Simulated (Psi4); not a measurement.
# SnH2OF (SMILES [OH][SnH][F]) at UPBE0/def2-TZVP (density fitting, core potential, sweep point 4)

We compute energy and gradient of SnH2OF. 

Program for the calculation: Psi4 1.11.

## (1) The system as given

SnH2OF: 5 atoms, total charge 0, spin state doublet. As SMILES, `[OH][SnH][F]`. Geometry: relaxed at PBE0-D4/def2-TZVP. This is one conformer, not always the lowest.

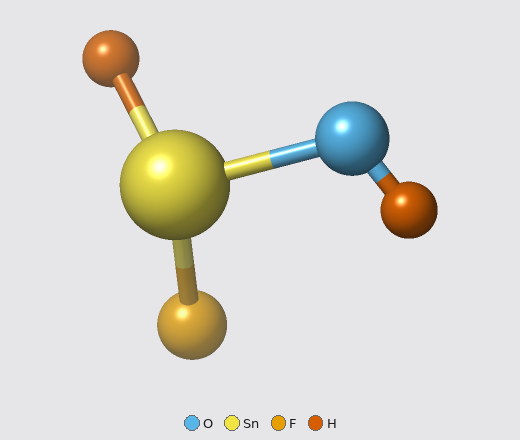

Viewed from a chosen angle; oxygen blue, tin yellow, fluorine amber, hydrogen orange.

## (2) Energy and gradient at UPBE0/def2-TZVP (density fitting, core potential, sweep point 4)

job.inp reads:

```
memory 1.6 GB

molecule molecule1 {
  0 2
  O     -0.684100    -1.180600     0.020800
  Sn     0.295400     0.403600     0.636100
  F     -0.050500     1.682400    -0.773100
  H     -1.495200    -0.969000    -0.450900
  H      1.984200    -0.010100     0.525500
  symmetry c1
}

set basis def2-TZVP
set reference uks
set scf_type df
set guess huckel

e_tot, wfn = gradient('pbe0', return_wfn=True)
print_variables()
```

The run is started by

```
psi4 -n 1 job.inp job.out
```

job.out:

```text
[...]
    !!!  WARNING: ECP capability is in beta. Please check occupations closely.  !!!
[...]
  Running in c1 symmetry.
[...]
  Nuclear repulsion =  134.684409566784183
[...]
  Multiplicity = 2
[...]
  Nalpha       = 21
  Nbeta        = 20
[...]
    Number of basis functions: 124
[...]
 WARNING: Atomic UHF is not converging! Try casting from a smaller basis or call Rob at CCMST.
   -------------------------------------------------------
[...]
   @DF-UKS iter   1:  -389.95203628184674   -3.89952e+02   1.32390e-02 DIIS/ADIIS
[...]
   @DF-UKS iter  14:  -390.49440843169350   -1.34719e-11   9.71681e-09 DIIS
[...]
   @S^2 Observed:                7.552799105E-01
[...]
    Orbital Energies [Eh]
    ---------------------
    Alpha Occupied:
       1A    -24.718554     2A    -19.212647     3A     -5.174379
       4A     -3.509012     5A     -3.506661     6A     -3.504309
       7A     -1.170657     8A     -1.091388     9A     -1.072841
      10A     -1.070562    11A     -1.069315    12A     -1.057283
      13A     -0.992138    14A     -0.554452    15A     -0.475966
      16A     -0.416514    17A     -0.405382    18A     -0.396023
      19A     -0.370917    20A     -0.344564    21A     -0.256225
    Alpha Virtual:
      22A     -0.022365    23A     -0.013679    24A      0.033412
      25A      0.078661    26A      0.089589    27A      0.123754
[...]
  @DF-UKS Final Energy:  -390.49440843169350
   => Energetics <=
    Nuclear Repulsion Energy =            134.6844095667841827
    One-Electron Energy =                -889.7561244278756476
    Two-Electron Energy =                 393.2878208500546293
    DFT Exchange-Correlation Energy =     -28.7105144206566756
    Empirical Dispersion Energy =           0.0000000000000000
    VV10 Nonlocal Energy =                  0.0000000000000000
    Total Energy =                       -390.4944084316935005
[...]
 Multipole Moments:
 ------------------------------------------------------------------------------------
     Multipole            Electronic (a.u.)      Nuclear  (a.u.)        Total (a.u.)
 ------------------------------------------------------------------------------------
 L = 1.  Multiply by 2.5417464519 to convert [e a0] to [Debye]
 Dipole X            :          9.8495290           -9.8516725           -0.0021435
 Dipole Y            :          4.1154719           -4.1715894           -0.0561174
 Dipole Z            :         17.6050120          -16.8569933            0.7480187
 Magnitude           :                                                    0.7501238
[...]
  -Total Gradient:
     Atom            X                  Y                   Z
    ------   -----------------  -----------------  -----------------
       1        0.000109482658     0.000143135115     0.000040842222
       2       -0.000000565651    -0.000030139097    -0.000022243964
       3       -0.000092190321    -0.000001790129     0.000144759233
       4       -0.000040691993    -0.000029396826    -0.000024375873
       5       -0.000046037154    -0.000007294310    -0.000003619601
[...]
```

It took 9.3 s on 1 thread of Intel Xeon 6975P-C (Granite Rapids), shared host; peak memory 0.56 GiB.

## (3) Summary of results

Level: UPBE0/def2-TZVP (density fitting, core potential, sweep point 4).

```
                          quantity          value
                      total energy  -390.49441 Eh
                     dipole moment         1.91 D
HOMO energy (highest over α and β)       -6.97 eV
 LUMO energy (lowest over α and β)       -3.88 eV
                              ⟨S²⟩          0.755
          largest force on an atom     0.010 eV/Å
```
